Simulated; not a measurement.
# TaMo4: from a guess to a relaxed structure, part 2 of 3

The task: take a trial cell of TaMo4 to zero force and stress.

DFT PBE, scalar-relativistic, plane waves, PAW.

### 4 Spin check on a coarse mesh

Contents of input.yaml:

```yaml
crystal:
  lattice:
    - [4.6237660153, 0.0, 0.0]
    - [0.0, 4.6237660153, 0.0]
    - [0.0, 0.0, 4.6237660153]
  atoms:
    - { symbol: Ta, position: [0.0, 0.0, 0.0] }
    - { symbol: Mo, position: [0.3087783194, 0.3087783194, 0.3087783194], spin: 1.0 }
    - { symbol: Mo, position: [0.6912216806, 0.6912216806, 0.3087783194], spin: 1.0 }
    - { symbol: Mo, position: [0.3087783194, 0.6912216806, 0.6912216806], spin: 1.0 }
    - { symbol: Mo, position: [0.6912216806, 0.3087783194, 0.6912216806], spin: 1.0 }
basis:
  ecutwfc: 420
kpoints:
  mp_grid: { grid: [4, 4, 4] }
hamiltonian:
  xc: pbe
scf:
  occupations: { method: gaussian, width: 0.1 }
  lower_state_search: "off"
output:
  forces: true
  stress: true
  eigenvalues: true
  populations: true
magnetization:
  spin_polarized: true
```

On the command line:

```console
> dft run input.yaml --threads 1 --pin off --max-ram 2560MiB --backend cpu --events-out ev --progress --plain --runs-dir out
```

The program printed (excerpt; [...] marks lines left out):

```text
[...]
SCF converged after 19 iterations
Magnetization: 0.0001 μB (34.5001 up, 34.4999 down)
Absolute magnetization: 0.0001 μB (∫|ρ↑−ρ↓|, with the PAW one-centre terms)
Spin contamination: 0.0000 ħ² per cell (⟨S²⟩ above its minimum at these occupations)
[...]
       -0.000000       0.181354       0.000000
        0.000000       0.000000       0.181354
  P = ⅓ Tr σ = 0.1814 GPa (1.814 kbar)
--- Band table (eV; the first three rows and the last of 20) ---
[...]
--- Löwdin populations: 5 sites ---
  site symbol       q [e]    m [muB]
     0     Ta     12.7887     0.0000
     1     Mo     13.9769     0.0000
     2     Mo     13.9769     0.0000
     3     Mo     13.9769     0.0000
     4     Mo     13.9769     0.0000
  spilling = 0.004399 (of n_electrons = 69.000000)
```

Run time: 14 s. Hardware: 1 thread of Intel Xeon at 2.70GHz, shared host; peak memory 0.39 GiB.

Per atom:

```tsv
atom	Löwdin electrons
Ta1	12.79
Mo2	13.98
Mo3	13.98
Mo4	13.98
Mo5	13.98
```

The Löwdin counts miss 0.30 of the 69 electrons, which the atomic orbitals do not span, so they are no charges.

The same cell is solved with trial moments on Mo. The largest site moment that stays is 0.00 μB and the cell's total 0.00 μB. The workflow keeps spin only above 0.25 μB on a site, so the next run goes without spin.

### 5 Full relaxation

The end of the coarse run is made exact in the group found at a tolerance of 0.06 Å and reduced to its primitive cell.

Contents of input.yaml:

```yaml
crystal:
  lattice:
    - [4.6237660153, 0.0, 0.0]
    - [0.0, 4.6237660153, 0.0]
    - [0.0, 0.0, 4.6237660153]
  atoms:
    - { symbol: Ta, position: [0.0, 0.0, 0.0] }
    - { symbol: Mo, position: [0.3087783194, 0.3087783194, 0.3087783194] }
    - { symbol: Mo, position: [0.6912216806, 0.6912216806, 0.3087783194] }
    - { symbol: Mo, position: [0.3087783194, 0.6912216806, 0.6912216806] }
    - { symbol: Mo, position: [0.6912216806, 0.3087783194, 0.6912216806] }
basis:
  ecutwfc: 420
kpoints:
  mp_grid: { grid: [8, 8, 8] }
hamiltonian:
  xc: pbe
scf:
  occupations: { method: gaussian, width: 0.1 }
output:
  forces: true
  stress: true
  eigenvalues: true
  write_density: true
  write_potential: true
  elf: true
  volumetric_format: npy
relax:
  adjacent_minimum: "off"
  f_tol: 0.01
  max_steps: 80
  cell: { stress_tol: 0.05 }
```

On the command line:

```console
> dft run input.yaml --threads 1 --pin off --max-ram 2560MiB --backend cpu --events-out ev --progress --plain --runs-dir out
```

The program printed:

```text
Warning: RAYON_NUM_THREADS=1 ignored (pool sized by the plan → 1); use --threads N
[... 9 set-up lines as earlier in the session ...]
Crystal: 5 atoms, lattice volume = 98.852 Å³
Basis set: ecut = 420 eV, 1935 PW (Γ), exchange–correlation on 64×64×64 points (8 copies of the dense FFT grid, shifted against one another)
Bands: 42, of which v1, the nominal top of the filled ones, is band 35 counted from 1 (34 counted from 0)
[... 2 set-up lines as earlier in the session ...]
k-points: 35 of 512 (time reversal used)
[... 8 set-up lines as earlier in the session ...]
SCF iter   1: F=—  HF=-29748.866677 eV  |F-HF|=—  |Δ(HF+E_count)|=         —  Δρ=1.06e-2  dr2=2.76e-1  ethr=1.77e-3  ⟨swp⟩=4.5  Hψ=5716  notcnv=0
preconditioner: auto → Kerker (q_TF=auto, 2.570 Å⁻¹)  [metal: Δε(μ)=0.013 eV  Ē_g=3.625 eV  σ=0.100 eV  W_gap=0.07  n_scr=26 (ndim 8)  ℏωp=20.1 eV  f_vac=0.000  D(μ)=11.40/eV (n_scr^D=170)]
SCF iter   2: F=—  HF=-29748.842288 eV  |F-HF|=—  |Δ(HF+E_count)|=   2.44e-2  Δρ=5.15e-3  dr2=5.36e-2  ethr=4.00e-4  ⟨swp⟩=1.0  Hψ=1750  notcnv=0
SCF iter   3: F=—  HF=-29748.837248 eV  |F-HF|=—  |Δ(HF+E_count)|=   5.04e-3  Δρ=1.09e-3  dr2=1.23e-3  ethr=7.77e-5  ⟨swp⟩=2.0  Hψ=1917  notcnv=0
SCF iter   4: F=—  HF=-29748.837160 eV  |F-HF|=—  |Δ(HF+E_count)|=   8.73e-5  Δρ=2.33e-4  dr2=6.53e-5  ethr=1.78e-6  ⟨swp⟩=2.1  Hψ=1760  notcnv=0
SCF iter   5: F=—  HF=-29748.837224 eV  |F-HF|=—  |Δ(HF+E_count)|=   6.39e-5  Δρ=5.25e-5  dr2=2.23e-6  ethr=9.46e-8  ⟨swp⟩=2.0  Hψ=1888  notcnv=0
SCF iter   6: F=-29748.837224 eV  HF=-29748.837224 eV  |F-HF|=1.69e-8  |Δ(HF+E_count)|=   1.83e-8  Δρ=1.05e-5  dr2=6.48e-8  ethr=1.45e-10  ⟨swp⟩=10.7  Hψ=10055  notcnv=0
SCF 1 converged in 6 iterations: F = -29748.837224 eV  dr2 = 6.48e-8
relax step   1: F+E_penalty+E_count = -29748.83722433 eV  Δ(F+E_penalty+E_count) = +0.000e0 eV  max|allowed force component| = 9.749e-2 eV/Å  Δτ_max = 0.0000 Å  P = +0.152 GPa  Ω = 98.852 Å³  (6 SCF iters, dr2 threshold 1.00e-7 eV, accepted)
Crystal: 5 atoms, lattice volume = 99.384 Å³
[... 2 set-up lines as earlier in the session ...]
iter 1 solved again at ethr=2.07e-5 eV; its pass at ethr=3.10e-3 eV (dr2=1.43e-2 eV) is discarded
SCF iter   1: F=—  HF=-29748.840165 eV  |F-HF|=—  |Δ(HF+E_count)|=         —  Δρ=2.24e-3  dr2=1.45e-2  ethr=2.07e-5  ⟨swp⟩=1.0  Hψ=5296  notcnv=0
preconditioner: auto → Kerker (q_TF=auto, 2.567 Å⁻¹)  [metal: Δε(μ)=0.005 eV  Ē_g=3.609 eV  σ=0.100 eV  W_gap=0.03  n_scr=26 (ndim 8)  ℏωp=20.1 eV  f_vac=0.000  D(μ)=11.65/eV (n_scr^D=170)]
SCF iter   2: F=—  HF=-29748.838727 eV  |F-HF|=—  |Δ(HF+E_count)|=   1.44e-3  Δρ=1.01e-3  dr2=2.74e-3  ethr=2.07e-5  ⟨swp⟩=1.6  Hψ=1513  notcnv=0
SCF iter   3: F=—  HF=-29748.838406 eV  |F-HF|=—  |Δ(HF+E_count)|=   3.22e-4  Δρ=1.71e-4  dr2=1.88e-5  ethr=3.97e-6  ⟨swp⟩=2.0  Hψ=1880  notcnv=0
SCF iter   4: F=—  HF=-29748.838516 eV  |F-HF|=—  |Δ(HF+E_count)|=   1.11e-4  Δρ=3.29e-5  dr2=1.84e-6  ethr=2.73e-8  ⟨swp⟩=2.3  Hψ=2580  notcnv=0
iter 5 did not close the SCF: its close was put off for the readings that it lacked (scf_convergence_deferred on its scf_iter line)
SCF iter   5: F=-29748.838516 eV  HF=-29748.838516 eV  |F-HF|=5.06e-8  |Δ(HF+E_count)|=   1.17e-7  Δρ=9.42e-6  dr2=8.62e-8  ethr=2.66e-9  ⟨swp⟩=2.0  Hψ=1971  notcnv=0
SCF iter   6: F=-29748.838516 eV  HF=-29748.838516 eV  |F-HF|=5.28e-10  |Δ(HF+E_count)|=   5.90e-9  Δρ=2.11e-6  dr2=3.73e-9  ethr=1.25e-10  ⟨swp⟩=6.2  Hψ=8980  notcnv=0
SCF 2 converged in 6 iterations: F = -29748.838516 eV  dr2 = 3.73e-9
relax step   2: F+E_penalty+E_count = -29748.83851614 eV  Δ(F+E_penalty+E_count) = -1.292e-3 eV  max|allowed force component| = 2.702e-2 eV/Å  Δτ_max = 0.0067 Å  P = -0.278 GPa  Ω = 99.384 Å³  energy of the carried Pulay correction = -1.300e-4 eV  (6 SCF iters, dr2 threshold 5.00e-7 eV, accepted)
Crystal: 5 atoms, lattice volume = 99.086 Å³
iter 1 solved again at ethr=2.10e-6 eV; its pass at ethr=3.10e-3 eV (dr2=1.45e-3 eV) is discarded
SCF iter   1: F=—  HF=-29748.839025 eV  |F-HF|=—  |Δ(HF+E_count)|=         —  Δρ=6.99e-4  dr2=1.47e-3  ethr=2.10e-6  ⟨swp⟩=1.2  Hψ=5446  notcnv=0
preconditioner: auto → Kerker (q_TF=auto, 2.569 Å⁻¹)  [metal: Δε(μ)=0.006 eV  Ē_g=3.619 eV  σ=0.100 eV  W_gap=0.03  n_scr=26 (ndim 8)  ℏωp=20.1 eV  f_vac=0.000  D(μ)=11.52/eV (n_scr^D=170)]
SCF iter   2: F=—  HF=-29748.838881 eV  |F-HF|=—  |Δ(HF+E_count)|=   1.44e-4  Δρ=3.10e-4  dr2=2.72e-4  ethr=2.10e-6  ⟨swp⟩=1.6  Hψ=1521  notcnv=0
SCF iter   3: F=—  HF=-29748.838848 eV  |F-HF|=—  |Δ(HF+E_count)|=   3.27e-5  Δρ=5.35e-5  dr2=2.36e-6  ethr=3.94e-7  ⟨swp⟩=2.0  Hψ=1845  notcnv=0
SCF iter   4: F=—  HF=-29748.838952 eV  |F-HF|=—  |Δ(HF+E_count)|=   1.04e-4  Δρ=1.02e-5  dr2=1.16e-7  ethr=2.79e-10  ⟨swp⟩=7.6  Hψ=10714  notcnv=0
iter 5 did not close the SCF: its close was put off for the readings that it lacked (scf_convergence_deferred on its scf_iter line)
SCF iter   5: F=-29748.838952 eV  HF=-29748.838952 eV  |F-HF|=6.91e-10  |Δ(HF+E_count)|=   1.09e-8  Δρ=2.63e-6  dr2=4.67e-9  ethr=1.68e-10  ⟨swp⟩=2.9  Hψ=2613  notcnv=0
SCF iter   6: F=-29748.838952 eV  HF=-29748.838952 eV  |F-HF|=8.00e-11  |Δ(HF+E_count)|=  8.95e-10  Δρ=5.47e-7  dr2=1.83e-10  ethr=6.77e-12  ⟨swp⟩=4.2  Hψ=7858  notcnv=0
SCF 3 converged in 6 iterations: F = -29748.838952 eV  dr2 = 1.83e-10
relax step   3: F+E_penalty+E_count = -29748.83895223 eV  Δ(F+E_penalty+E_count) = -4.361e-4 eV  max|allowed force component| = 6.909e-3 eV/Å  Δτ_max = 0.0016 Å  P = +0.092 GPa  Ω = 99.086 Å³  energy of the carried Pulay correction = -5.708e-5 eV  (6 SCF iters, dr2 threshold 1.93e-7 eV, accepted)
Crystal: 5 atoms, lattice volume = 99.146 Å³
iter 1 solved again at ethr=4.18e-9 eV; its pass at ethr=3.10e-3 eV (dr2=2.88e-6 eV) is discarded
SCF iter   1: F=—  HF=-29748.838850 eV  |F-HF|=—  |Δ(HF+E_count)|=         —  Δρ=6.32e-5  dr2=3.30e-6  ethr=4.18e-9  ⟨swp⟩=2.3  Hψ=6616  notcnv=0
preconditioner: auto → Kerker (q_TF=auto, 2.568 Å⁻¹)  [metal: Δε(μ)=0.006 eV  Ē_g=3.615 eV  σ=0.100 eV  W_gap=0.03  n_scr=26 (ndim 8)  ℏωp=20.1 eV  f_vac=0.000  D(μ)=11.56/eV (n_scr^D=170)]
SCF iter   2: F=—  HF=-29748.838953 eV  |F-HF|=—  |Δ(HF+E_count)|=   1.04e-4  Δρ=3.54e-5  dr2=9.66e-7  ethr=4.18e-9  ⟨swp⟩=1.1  Hψ=1475  notcnv=0
SCF iter   3: F=—  HF=-29748.838953 eV  |F-HF|=—  |Δ(HF+E_count)|=   6.27e-8  Δρ=4.67e-6  dr2=2.14e-8  ethr=1.40e-9  ⟨swp⟩=2.0  Hψ=1945  notcnv=0
iter 4 did not close the SCF: its close was put off for the readings that it lacked (scf_convergence_deferred on its scf_iter line)
SCF iter   4: F=-29748.838953 eV  HF=-29748.838953 eV  |F-HF|=3.60e-10  |Δ(HF+E_count)|=   1.27e-9  Δρ=9.29e-7  dr2=8.92e-10  ethr=3.10e-11  ⟨swp⟩=2.0  Hψ=1977  notcnv=0
iter 5 did not close the SCF: its close was put off for the readings that it lacked (scf_convergence_deferred on its scf_iter line)
SCF iter   5: F=-29748.838953 eV  HF=-29748.838953 eV  |F-HF|=1.82e-11  |Δ(HF+E_count)|=  6.55e-11  Δρ=2.47e-7  dr2=6.49e-11  ethr=1.29e-12  ⟨swp⟩=2.2  Hψ=2103  notcnv=0
SCF iter   6: F=-29748.838953 eV  HF=-29748.838953 eV  |F-HF|=3.64e-12  |Δ(HF+E_count)|=    0.00e0  Δρ=6.24e-8  dr2=4.83e-12  ethr=1.00e-12  ⟨swp⟩=4.1  Hψ=6114  notcnv=0
SCF 4 converged in 6 iterations: F = -29748.838953 eV  dr2 = 4.83e-12
relax step   4: F+E_penalty+E_count = -29748.83895310 eV  Δ(F+E_penalty+E_count) = -8.658e-7 eV  max|allowed force component| = 4.173e-3 eV/Å  Δτ_max = 0.0003 Å  P = -0.025 GPa  Ω = 99.146 Å³  energy of the carried Pulay correction = -7.195e-5 eV  (6 SCF iters, accepted)
[... 1 set-up line as earlier in the session ...]
iter 1 solved again at ethr=5.58e-9 eV; its pass at ethr=3.10e-3 eV (dr2=3.85e-6 eV) is discarded
SCF iter   1: F=—  HF=-29748.838940 eV  |F-HF|=—  |Δ(HF+E_count)|=         —  Δρ=7.21e-6  dr2=7.28e-9  ethr=5.58e-9  ⟨swp⟩=3.6  Hψ=10176  notcnv=0
SCF iter   2: F=—  HF=-29748.839043 eV  |F-HF|=—  |Δ(HF+E_count)|=   1.04e-4  Δρ=3.93e-6  dr2=2.02e-9  ethr=1.05e-11  ⟨swp⟩=2.0  Hψ=2705  notcnv=0
iter 3 did not close the SCF: its close was put off for the readings that it lacked (scf_convergence_deferred on its scf_iter line)
SCF iter   3: F=-29748.839043 eV  HF=-29748.839043 eV  |F-HF|=1.46e-11  |Δ(HF+E_count)|=   1.32e-9  Δρ=2.31e-7  dr2=1.40e-11  ethr=2.93e-12  ⟨swp⟩=3.0  Hψ=2829  notcnv=0
iter 4 did not close the SCF: its close was put off for the readings that it lacked (scf_convergence_deferred on its scf_iter line)
SCF iter   4: F=-29748.839043 eV  HF=-29748.839043 eV  |F-HF|=0.00e0  |Δ(HF+E_count)|=  1.46e-11  Δρ=8.62e-8  dr2=2.28e-12  ethr=1.00e-12  ⟨swp⟩=1.0  Hψ=1470  notcnv=0
iter 5 did not close the SCF: its close was put off for the readings that it lacked (scf_convergence_deferred on its scf_iter line)
SCF iter   5: F=-29748.839043 eV  HF=-29748.839043 eV  |F-HF|=7.28e-12  |Δ(HF+E_count)|=  7.28e-12  Δρ=7.27e-9  dr2=4.76e-14  ethr=1.00e-12  ⟨swp⟩=1.0  Hψ=1470  notcnv=0
iter 6 did not close the SCF: its close was put off for the readings that it lacked (scf_convergence_deferred on its scf_iter line)
SCF iter   6: F=-29748.839043 eV  HF=-29748.839043 eV  |F-HF|=7.28e-12  |Δ(HF+E_count)|=  3.64e-12  Δρ=2.13e-9  dr2=5.98e-15  ethr=1.00e-12  ⟨swp⟩=1.0  Hψ=1470  notcnv=0
SCF iter   7: F=-29748.839043 eV  HF=-29748.839043 eV  |F-HF|=2.18e-11  |Δ(HF+E_count)|=  1.09e-11  Δρ=7.18e-10  dr2=2.93e-16  ethr=1.00e-12  ⟨swp⟩=2.0  Hψ=3725  notcnv=0
SCF 5 converged in 7 iterations: F = -29748.839043 eV  dr2 = 2.93e-16
relax step   5: F+E_penalty+E_count = -29748.83904334 eV  Δ(F+E_penalty+E_count) = -9.024e-5 eV  max|allowed force component| = 4.180e-3 eV/Å  Δτ_max = 0.0000 Å  P = -0.025 GPa  Ω = 99.146 Å³  stress off target by 2.53e-2 GPa  SCF on the basis re-selected at this cell (its energy is not comparable with the rows above)  (7 SCF iters)
basis re-selected at this cell: Δ(F+E_penalty+E_count) = -9.024e-5 eV, ΔP = -0.000 GPa vs the last step (what re-selecting the basis moved, of the pressure what is left beyond the Pulay correction that the steps carried, after the strain that the cell walked since its last selection, with what the two solves' SCF thresholds leave and, on support functions, any second-order correction that the steps lacked; it is no measure of the basis error at this ecutwfc). This SCF's stress stands 2.53e-2 GPa from its target on what of the cell is left free (relax.cell.stress_tol is 5.00e-2 GPa) and its largest allowed force component is 4.18e-3 eV/Å (relax.f_tol is 1.00e-2 eV/Å): within both
SCF converged after 7 iterations
Free energy (F): -29748.839043 eV
Harris-Foulkes:  -29748.839043 eV  (|F-HF|=2.18e-11)
Internal energy: -29748.781258 eV  (E = F + TS)
E sigma→0 (E₀):  -29748.810151 eV
Entropy (-TS):   -0.057786 eV (-11.557 meV/atom)
Fermi energy:    15.836616 eV
--- Per-component energies (eV) ---
  E_band       = -629.326362
  E_kinetic    = 2129.364224
  E_local      = -5072.107436  (includes V_loc(G=0)·N_el)
  E_nonlocal   = 597.811873
  E_hartree    = 1760.515840
  E_xc         = -946.474811
  E_vxc        = -1112.098912  (∫ρ·V_xc dr)
  E_paw        = -21205.279303  (= ΣΔE_a)
  E_vpaw       = -693.328102  (= ΣTr[D̂ρ^β])
  E_aug_tail   = 0.000311  (compensation charges beyond the density's cutoff)
  E_ewald      = -7012.611956
  E_smearing   = -0.057786  (= −TS)
  E_closure    = 0.000000  (closes the sum)
  Σ components = -29748.839043   (vs F -29748.839043, Δ=0.00e0)
--- Forces (eV/Å), atoms counted from 1 ---
  atom   1  Ta    -0.00000000     0.00000000    -0.00000000
  atom   2  Mo     0.00417957     0.00417957     0.00417957
  atom   3  Mo    -0.00417957    -0.00417957     0.00417957
  atom   4  Mo     0.00417957    -0.00417957    -0.00417957
  atom   5  Mo    -0.00417957     0.00417957    -0.00417957
  max |Σ_I F_I| component: 2.24e-16 eV/Å
--- Stress (GPa, compression-positive) ---
       -0.025323      -0.000000      -0.000000
       -0.000000      -0.025323      -0.000000
       -0.000000      -0.000000      -0.025323
  P = ⅓ Tr σ = -0.0253 GPa (-0.253 kbar)
--- Band table (eV; the first three rows and the last of 35) ---
  k-point 0: bands = ["-51.4828", "-45.0296", "-44.7167", "-44.7167", "-44.7167", "-20.0415", "-19.4422", "-19.4422", "-19.4422", "-19.2182", "-19.2182", "-18.6765", "-18.6765", "-18.6765", "-18.6002", "-18.6002", "-18.6002", "-17.6227", "-17.6227", "-17.6227", "9.7155", "11.7116", "12.1210", "12.1210", "12.1210", "12.4286", "12.4286", "14.6229", "14.6229", "14.8756", "14.8756", "14.8756", "15.6142", "15.6142", "15.6142", "18.0089", "18.0089", "18.0089", "18.4489", "18.4489", "18.4489", "18.5658"]
  k-point 1: bands = ["-51.4828", "-45.0291", "-44.7172", "-44.7167", "-44.7167", "-20.0760", "-19.4383", "-19.4383", "-19.4133", "-19.2151", "-19.2082", "-18.6974", "-18.6974", "-18.6519", "-18.6036", "-18.5908", "-18.5908", "-17.6536", "-17.6148", "-17.6148", "9.8674", "11.5850", "12.1698", "12.1698", "12.2726", "12.5065", "12.5154", "14.4277", "14.6081", "14.8595", "14.8595", "14.9831", "15.4242", "15.6463", "15.6463", "17.3807", "17.7875", "17.7875", "18.1442", "18.4593", "18.5006", "18.5006"]
  k-point 2: bands = ["-51.4827", "-45.0280", "-44.7184", "-44.7167", "-44.7167", "-20.1455", "-19.4284", "-19.4284", "-19.3680", "-19.2075", "-19.1768", "-18.7374", "-18.7374", "-18.6120", "-18.5787", "-18.5785", "-18.5785", "-17.7381", "-17.5961", "-17.5961", "10.3065", "11.4516", "12.2945", "12.2945", "12.3920", "12.7163", "12.7673", "14.1162", "14.5194", "14.8109", "14.8253", "14.8253", "15.2352", "15.7093", "15.7093", "16.5951", "17.4585", "17.4585", "17.9555", "18.0574", "18.3971", "18.3971"]
  k-point 34: bands = ["-51.4826", "-45.0062", "-44.7248", "-44.7248", "-44.7248", "-20.0399", "-19.5593", "-19.5593", "-19.5593", "-19.0424", "-19.0424", "-18.7218", "-18.7218", "-18.7218", "-18.5526", "-18.5526", "-18.5526", "-17.6282", "-17.6282", "-17.6282", "11.0367", "12.6253", "12.6253", "12.6253", "13.6679", "13.6679", "13.6679", "13.8161", "13.8161", "14.8435", "14.8435", "14.8435", "15.9407", "15.9407", "15.9407", "16.0389", "16.0389", "16.0389", "16.4036", "17.4072", "17.4072", "18.8083"]
--- Relaxed structure (4 steps of the walk, 4 accepted, 1 SCFs on fresh bases) ---
  F+E_penalty+E_count = -29748.83904334 eV   max|allowed force component| = 4.180e-3 eV/Å   (the final SCF, on the basis selected at the relaxed cell)
  cell:  # Å, volume = 99.1465 Å³
    - [4.628345211413976, 1.6149725054497131e-34, 2.2469182684517757e-34]
    - [3.410500943185733e-35, 4.628345211413976, -1.2839532962581595e-34]
    - [2.2469182684517757e-34, -1.2839532962581595e-34, 4.628345211413976]
  atoms:
    - { symbol: Ta, position: [-5.51038935990714e-20, -1.1724232680653448e-20, -3.986239111422189e-20] }
    - { symbol: Mo, position: [0.3093759566409174, 0.3093759566409174, 0.3093759566409174] }
    - { symbol: Mo, position: [0.6906240433590827, 0.6906240433590827, 0.3093759566409174] }
    - { symbol: Mo, position: [0.3093759566409174, 0.6906240433590827, 0.6906240433590827] }
    - { symbol: Mo, position: [0.6906240433590827, 0.3093759566409174, 0.6906240433590827] }
```

Run time: 65 s. Hardware: 1 thread of Intel Xeon at 2.70GHz, shared host; peak memory 0.43 GiB.

The steps of the relaxation:

```csv
step,energy from step 1 (eV/cell),largest force component (eV/Å),pressure (GPa),volume (Å³)
1,0.0000,0.0975,0.15,98.85
2,-0.0013,0.0270,-0.28,99.38
3,-0.0017,0.0069,0.09,99.09
4,-0.0017,0.0042,-0.03,99.15
5,-0.0018,0.0042,-0.03,99.15
```

Step 1 is the start. Step 5 repeats the geometry before it on a plane-wave basis chosen anew for that cell, so its energy need not be comparable with the rows above.

|  | before | after | change |
| --- | --- | --- | --- |
| a (Å) | 4.624 | 4.628 | +0.1 % |
| b (Å) | 4.624 | 4.628 | +0.1 % |
| c (Å) | 4.624 | 4.628 | +0.1 % |
| volume (Å³/atom) | 19.77 | 19.83 | +0.3 % |
| shortest distance (Å) | 2.473 | 2.480 | +0.3 % |
| space group (0.01 Å) | P-43m | P-43m | same |

Forces and stress were held to the start's 24 operations: a distortion of lower symmetry was not tested.

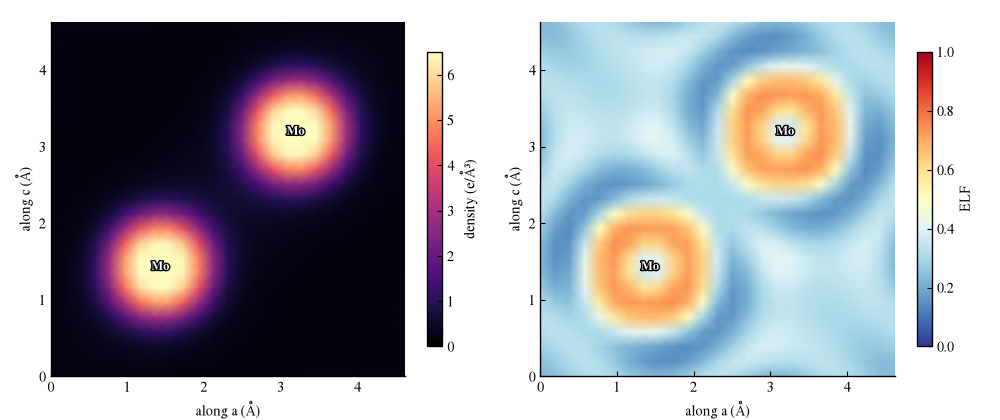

Density (left) and ELF (right) in a lattice plane of the grid's cell (edges 4.63 and 4.63 Å, at 0.309 of the third edge), which holds Mo. Only atoms in the plane are labelled. Both are smooth fields of the valence electrons: close to the nuclei they are not physical.

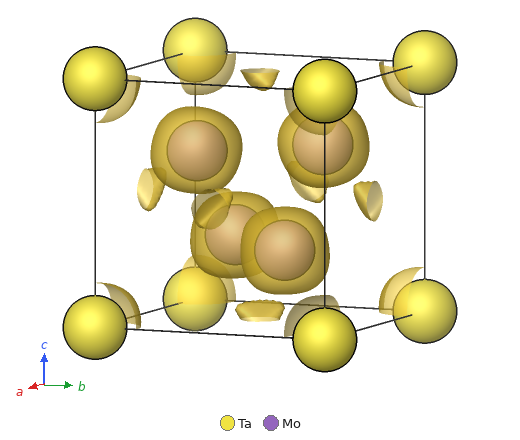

Surface of ELF = 0.49, drawn in one cell.

The highest ELF values outside the cores: 0.55 between the atoms, 1.9 Å from Mo.

(Continued in part 3 of 3.)
